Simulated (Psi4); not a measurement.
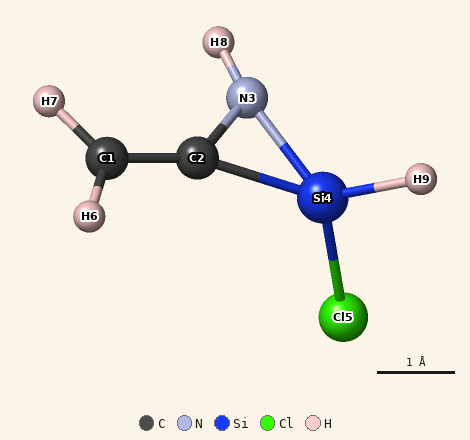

Fig. 1: The structure as given in the input (ball-and-stick view, seen at a tilt; atoms are numbered from 1 in the order of the input).

**Run report: C2H4ClNSi, single-point calculation**

The run: single-point calculation of C2H4ClNSi, SMILES C=C1N[SiH]1Cl. Method and program: r2SCAN/def2-TZVP, RKS (Psi4 1.11).

The geometry comes from this level: PBE0-D4/def2-TZVP.

## Input (job.py)
```python
import psi4

psi4.set_memory('1600 MB')
psi4.set_num_threads(1)
psi4.core.set_output_file('psi4.out', False)

mol = psi4.geometry("""
0 1
C      1.494300     0.025300    -0.901400
C      0.410500    -0.015700    -0.140600
N     -0.518700    -0.991600     0.266000
Si    -0.986000     0.514300     0.868100
Cl    -2.578600     1.505600     0.077200
H      2.026300     0.956200    -1.039600
H      1.874500    -0.859200    -1.402600
H     -0.640800    -1.934400    -0.065200
H     -0.993100     0.753400     2.321100
symmetry c1
""")

psi4.set_options({
    'basis': 'def2-TZVP',
    'scf_type': 'df',
    'scf_initial_accelerator': 'ediis',
})

E = psi4.energy("r2scan")
print(f'r2scan energy: {E:.10f} Eh')
```

Hardware: 1 thread of AMD EPYC (Zen 5), 16 GiB of memory available, shared host.

Run as:
```bash
python job.py
```

## What the program printed
```
=> Loading Basis Set <=

    Name: DEF2-TZVP
    Role: ORBITAL
    Keyword: BASIS

         ---------------------------------------------------------
                                   SCF
                              RKS Reference
                        1 Threads,   1525 MiB Core
         ---------------------------------------------------------

  ==> Geometry <==

    Molecular point group: c1
    Full point group: C1

    Geometry (in Angstrom), charge = 0, multiplicity = 1:

       Center              X                  Y                   Z               Mass
    ------------   -----------------  -----------------  -----------------  -----------------
         C            2.445690199217    -0.471697820370    -1.073046017447    12.000000000000
         C            1.361890199217    -0.512697820370    -0.312246017447    12.000000000000
         N            0.432690199217    -1.488597820370     0.094353982553    14.003074004430
         SI          -0.034609800783     0.017302179630     0.696453982553    27.976926534650
         CL          -1.627209800783     1.008602179630    -0.094446017447    34.968852682000
         H            2.977690199217     0.459202179630    -1.211246017447     1.007825032230
         H            2.825890199217    -1.356197820370    -1.574246017447     1.007825032230
         H            0.310590199217    -2.431397820370    -0.236846017447     1.007825032230
         H           -0.041709800783     0.256402179630     2.149453982553     1.007825032230

  Running in c1 symmetry.

  Rotational constants: A =      0.26606  B =      0.06027  C =      0.05507 [cm^-1]
  Rotational constants: A =   7976.35246  B =   1806.88119  C =   1651.09569 [MHz]
  Nuclear repulsion =  260.606439386627017

  Charge       = 0
  Multiplicity = 1
  Electrons    = 54
  Nalpha       = 27
  Nbeta        = 27

  ==> Algorithm <==

  SCF Algorithm Type is DF.
  DIIS enabled.
  MOM disabled.
  Fractional occupation disabled.
  Guess Type is SAD.
  Energy threshold   = 1.00e-06
  Density threshold  = 1.00e-06
  Integral threshold = 1.00e-12

  ==> Primary Basis <==

  Basis Set: DEF2-TZVP
    Blend: DEF2-TZVP
    Number of shells: 75
    Number of basis functions: 191
    Number of Cartesian functions: 216
    Spherical Harmonics?: true
    Max angular momentum: 3

  ==> DFT Potential <==

   => LibXC <=

    Version 7.1.2

   => Composite Functional: R2SCAN <=

    r2SCAN Meta-GGA XC Functional  (0.1021/acs.jpclett.0c02405)

    Deriv               =              1
    GGA                 =           TRUE
    Meta                =           TRUE

    Exchange Hybrid     =          FALSE
    MP2 Hybrid          =          FALSE

   => Exchange Functionals <=

    1.0000   XC_MGGA_X_R2SCAN

   => Correlation Functionals <=

    1.0000   XC_MGGA_C_R2SCAN

   => LibXC Density Thresholds  <==

    XC_MGGA_C_R2SCAN:  1.00E-15
    XC_MGGA_X_R2SCAN:  1.00E-11

   => Molecular Quadrature <=

    Radial Scheme          =       TREUTLER
    Pruning Scheme         =           NONE
    Nuclear Scheme         =       TREUTLER

    Blocking Scheme        =         OCTREE
    BS radius alpha        =              1
    Pruning alpha          =              1
    Radial Points          =             75
    Spherical Points       =            302
    Total Points           =         193842
    Total Blocks           =           1493
    Max Points             =            256
    Max Functions          =            180
    Weights Tolerance      =       1.00E-15

   => Loading Basis Set <=

    Name: (DEF2-TZVP AUX)
    Role: JKFIT
    Keyword: DF_BASIS_SCF

  ==> Integral Setup <==

  DFHelper Memory: AOs need 0.154 GiB; user supplied 0.154 GiB.
  SCF_SUBTYPE=INCORE selected. In-core MEM_DF algorithm will be used.
  Using in-core AOs.

  ==> MemDFJK: Density-Fitted J/K Matrices <==

    J tasked:                   Yes
    K tasked:                    No
    wK tasked:                   No
    Memory [MiB]:               157
    Algorithm:                 Core
    Schwarz Cutoff:           1E-12
    Mask sparsity (%):       4.6216
    Fitting Condition:        1E-10

   => Auxiliary Basis Set <=

  Basis Set: (DEF2-TZVP AUX)
    Blend: DEF2-UNIVERSAL-JKFIT
    Number of shells: 175
    Number of basis functions: 555
    Number of Cartesian functions: 661
    Spherical Harmonics?: true
    Max angular momentum: 4

  Cached 33.4% of DFT collocation blocks in 0.628 [GiB].

  Minimum eigenvalue in the overlap matrix is 1.1200106055E-04.
  Reciprocal condition number of the overlap matrix is 1.4807897979E-05.
    Using symmetric orthogonalization.

  ==> Pre-Iterations <==

  SCF Guess: Superposition of Atomic Densities via on-the-fly atomic UHF (no occupation information).

   -------------------------
    Irrep   Nso     Nmo
   -------------------------
     A        191     191
   -------------------------
    Total     191     191
   -------------------------

  ==> Iterations <==

                           Total Energy        Delta E     RMS |[F,P]|

   @DF-RKS iter SAD:  -882.72325135942253   -8.82723e+02   0.00000e+00
   @DF-RKS iter   1:  -882.46080588264567    2.62445e-01   5.56821e-03 EDIIS/DIIS
   @DF-RKS iter   2:  -879.93957942809050    2.52123e+00   1.09710e-02 EDIIS/DIIS
   @DF-RKS iter   3:  -882.92028418153723   -2.98070e+00   1.93938e-03 EDIIS/DIIS
   @DF-RKS iter   4:  -882.99008118529582   -6.97970e-02   8.62255e-04 EDIIS/DIIS
   @DF-RKS iter   5:  -882.99566167301941   -5.58049e-03   6.10103e-04 EDIIS/DIIS
   @DF-RKS iter   6:  -883.00299173601343   -7.33006e-03   1.44122e-04 EDIIS/DIIS
   @DF-RKS iter   7:  -883.00336084086189   -3.69105e-04   4.69720e-05 DIIS
   @DF-RKS iter   8:  -883.00339689013788   -3.60493e-05   1.52134e-05 DIIS
   @DF-RKS iter   9:  -883.00340084534548   -3.95521e-06   5.65938e-06 DIIS
   @DF-RKS iter  10:  -883.00340137532601   -5.29981e-07   1.24300e-06 DIIS
   @DF-RKS iter  11:  -883.00340140575963   -3.04336e-08   3.05404e-07 DIIS
  Energy and wave function converged.

  ==> Post-Iterations <==

   Electrons on quadrature grid:
      Ntotal   =   53.9999966564 ; deviation = -3.344e-06

    Orbital Energies [Eh]
    ---------------------

    Doubly Occupied:

       1A   -101.197226     2A    -65.877073     3A    -14.177235
       4A    -10.070469     5A    -10.011076     6A     -9.374626
       7A     -7.115651     8A     -7.111048     9A     -7.110431
      10A     -5.251306    11A     -3.593954    12A     -3.592997
      13A     -3.590365    14A     -0.897019    15A     -0.802691
      16A     -0.690968    17A     -0.592914    18A     -0.486373
      19A     -0.443519    20A     -0.405077    21A     -0.391715
      22A     -0.353168    23A     -0.331366    24A     -0.325715
      25A     -0.311262    26A     -0.265856    27A     -0.196641

    Virtual:

      28A     -0.030638    29A     -0.015864    30A      0.001725
      31A      0.049286    32A      0.077137    33A      0.095248
      34A      0.104060    35A      0.122065    36A      0.147603
      37A      0.157976    38A      0.167199    39A      0.178250
      40A      0.195160    41A      0.213573    42A      0.226553
      43A      0.244005    44A      0.266281    45A      0.275429
      46A      0.300680    47A      0.307895    48A      0.323346
      49A      0.338731    50A      0.346859    51A      0.372516
      52A      0.410466    53A      0.412768    54A      0.432637
      55A      0.437854    56A      0.454572    57A      0.476202
      58A      0.506477    59A      0.525358    60A      0.527254
      61A      0.543842    62A      0.562888    63A      0.563560
      64A      0.584443    65A      0.592217    66A      0.625517
      67A      0.625923    68A      0.682972    69A      0.691323
      70A      0.698495    71A      0.744218    72A      0.824543
      73A      0.850766    74A      0.899168    75A      0.920244
      76A      0.948604    77A      0.970913    78A      0.994383
      79A      1.008824    80A      1.044074    81A      1.047304
      82A      1.072291    83A      1.079872    84A      1.133927
      85A      1.153602    86A      1.190971    87A      1.227375
      88A      1.262706    89A      1.305998    90A      1.351944
      91A      1.380635    92A      1.396717    93A      1.418044
      94A      1.440394    95A      1.468547    96A      1.496323
      97A      1.503349    98A      1.532724    99A      1.581864
     100A      1.614180   101A      1.643820   102A      1.656774
     103A      1.669319   104A      1.724304   105A      1.733460
     106A      1.770711   107A      1.784274   108A      1.788331
     109A      1.840600   110A      1.865776   111A      1.890290
     112A      1.895814   113A      1.946982   114A      1.955904
     115A      2.029769   116A      2.065721   117A      2.079358
     118A      2.092473   119A      2.110855   120A      2.126581
     121A      2.157712   122A      2.217437   123A      2.229540
     124A      2.256372   125A      2.271150   126A      2.278993
     127A      2.311440   128A      2.342166   129A      2.381322
     130A      2.419316   131A      2.495610   132A      2.527972
     133A      2.571835   134A      2.582185   135A      2.594910
     136A      2.613962   137A      2.688033   138A      2.765817
     139A      2.772486   140A      2.816193   141A      2.845893
     142A      2.885767   143A      2.936895   144A      2.993589
     145A      3.012240   146A      3.084829   147A      3.103790
     148A      3.109678   149A      3.196703   150A      3.198974
     151A      3.300112   152A      3.327750   153A      3.358526
     154A      3.378039   155A      3.449945   156A      3.479453
     157A      3.557221   158A      3.582288   159A      3.749161
     160A      3.795917   161A      3.874530   162A      3.961804
     163A      4.153479   164A      4.177519   165A      4.262948
     166A      4.294218   167A      4.404219   168A      4.489114
     169A      4.628521   170A      4.751468   171A      4.807233
     172A      4.863777   173A      4.938285   174A      5.004734
     175A      5.211264   176A      5.260999   177A      5.297638
     178A      5.412630   179A      5.634776   180A      5.860046
     181A      6.234061   182A      6.375851   183A      6.803497
     184A     10.763542   185A     10.808646   186A     11.009211
     187A     11.728064   188A     22.422563   189A     22.962928
     190A     24.982772   191A     32.073473

    Final Occupation by Irrep:
              A
    DOCC [    27 ]
    NA   [    27 ]
    NB   [    27 ]

  @DF-RKS Final Energy:  -883.00340140575963

   => Energetics <=

    Nuclear Repulsion Energy =            260.6064393866270166
    One-Electron Energy =               -1734.3532675117692179
    Two-Electron Energy =                 659.1392452844776244
    DFT Exchange-Correlation Energy =     -68.3958185650950838
    Empirical Dispersion Energy =           0.0000000000000000
    VV10 Nonlocal Energy =                  0.0000000000000000
    Total Energy =                       -883.0034014057596323

Computation Completed

Properties will be evaluated at   0.000000,   0.000000,   0.000000 [a0]

Properties computed using the SCF density matrix

 Multipole Moments:

 ------------------------------------------------------------------------------------
     Multipole            Electronic (a.u.)      Nuclear  (a.u.)        Total (a.u.)
 ------------------------------------------------------------------------------------

 L = 1.  Multiply by 2.5417464519 to convert [e a0] to [Debye]
 Dipole X            :         -7.3840025            7.1803371           -0.2036654
 Dipole Y            :          3.3660226           -3.7985050           -0.4324824
 Dipole Z            :          0.9935603           -0.7169336            0.2766267
 Magnitude           :                                                    0.5523069

 ------------------------------------------------------------------------------------

	total time  =         33 seconds =       0.55 minutes
```

## Standard output
```
r2scan energy: -883.0034014058 Eh
```

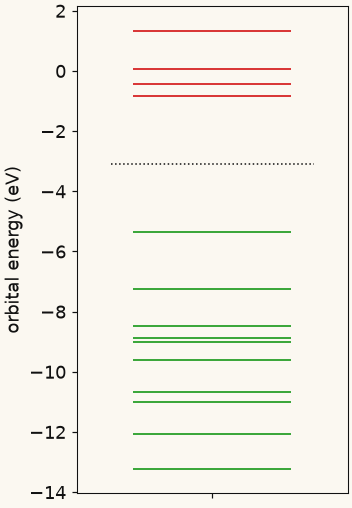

Fig. 2: Orbital energies near the frontier; the dotted line parts filled from empty levels, and levels within 0.02 eV of each other stand side by side. Highest filled −5.35 eV, lowest empty −0.83 eV, 4.52 eV apart.

## Results in brief

```tsv
quantity	value
outcome	converged
total energy	−883.003401 hartree
basis functions	191
HOMO	−5.35 eV
LUMO	−0.83 eV
dipole moment	1.40 D
wall time	35 s
peak memory	1 GiB
```
